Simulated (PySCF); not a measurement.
**C6H8F2OSi (SMILES FC/C(F)=C1/C=CCO[SiH2]1): density, localisation and related maps**

```
atom    x (Å)    y (Å)    z (Å)
   F   2.7110  -1.1747   0.5999
   C   2.8889   0.0260  -0.0319
   C   1.6108   0.7970  -0.1428
   F   1.8865   2.1103  -0.3975
   C   0.3604   0.3552  -0.0370
   C  -0.7590   1.2724  -0.1572
   C  -2.0430   0.9182  -0.1259
   C  -2.5992  -0.4626   0.0076
   O  -1.6788  -1.5057  -0.1138
  Si  -0.1042  -1.4475   0.2803
   H   3.3071  -0.1904  -1.0241
   H   3.6194   0.6013   0.5503
   H  -0.5122   2.3205  -0.2739
   H  -2.8060   1.6806  -0.2065
   H  -3.1077  -0.5441   0.9817
   H  -3.3602  -0.6178  -0.7696
   H   0.1133  -1.7427   1.6970
   H   0.4643  -2.3897  -0.6682
```

Geometry: GFN2-xTB.

These are results of PBE0/pcSseg-1, SCF density, gas phase, non-relativistic in PySCF, not measurements.

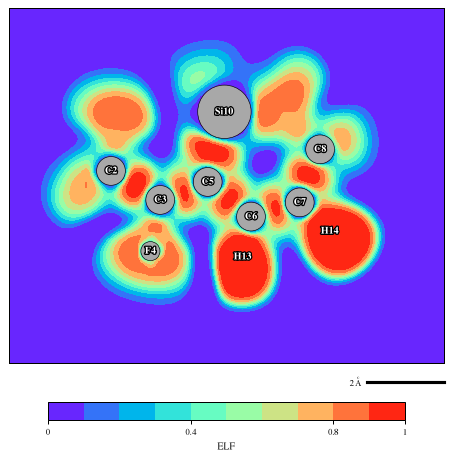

Figure 1. ELF on the plane of atoms C2, C3 and F4. Grey discs cover the atomic cores.

Q: Interpret the plot.

A:
- The section cuts through C, F, Si and H sites.
- C–C (1.33 Å): the ELF peaks at about 0.95 between the atoms; a short, multiple covalent bond.
- C–F (1.37 Å): the ELF peaks at about 0.80 between the atoms, as expected for a shared but strongly polarised pair.
- C–Si (1.89 Å): the ELF peaks at about 0.95 between the atoms (a shared electron pair).
- C–H (1.08 Å): the ELF climbs to about 1 towards the hydrogen, as it does in any bond to H (an ordinary covalent bond to hydrogen).
- C–C (1.45 Å): the ELF peaks at about 0.95 between the atoms, as expected for localised, covalent bonding.
- The ELF also peaks beside F4, F1 and O9, away from the bonds: lone-pair regions.

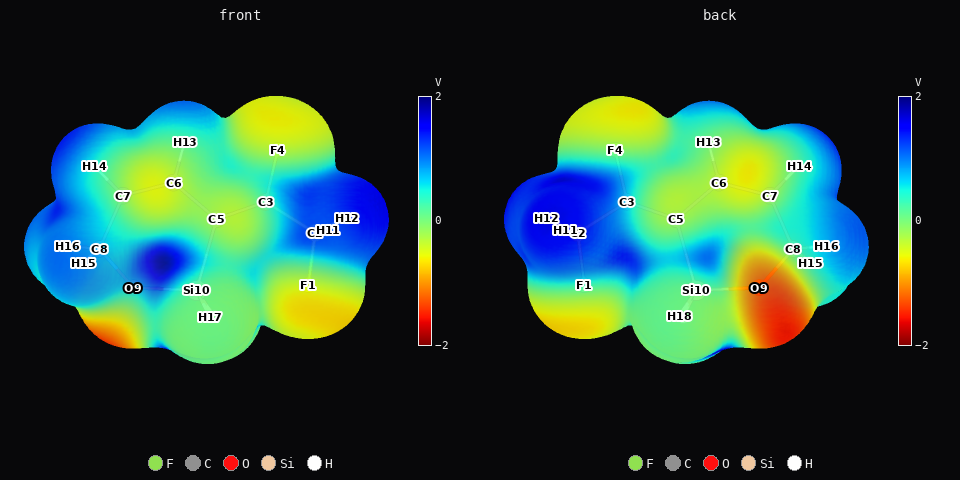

Figure 2. The molecular electrostatic potential painted on the density surface at 0.004 e/bohr³, seen from the front and from behind; the colour scale runs from red (negative) to blue (positive).

Q: Which sites attract a positive test charge, and which a negative one?

A: A positive charge is drawn to the negative regions and a negative charge to the positive ones. The most negative region (about −1.6 V) lies over O9, the most positive (about +1.7 V) over C2 and Si10. O9 is a likely acceptor of a hydrogen bond.

Q: What dipole moment does the calculation give?

A: Its dipole moment is 1.16 D.

The PBE0/pcSseg-1 NMR shielding run behind this (18 atoms in its input) took 1.7 min of wall time on one thread of Arm Neoverse N1, with a peak memory of 0.96 GiB. The host was shared with other jobs.
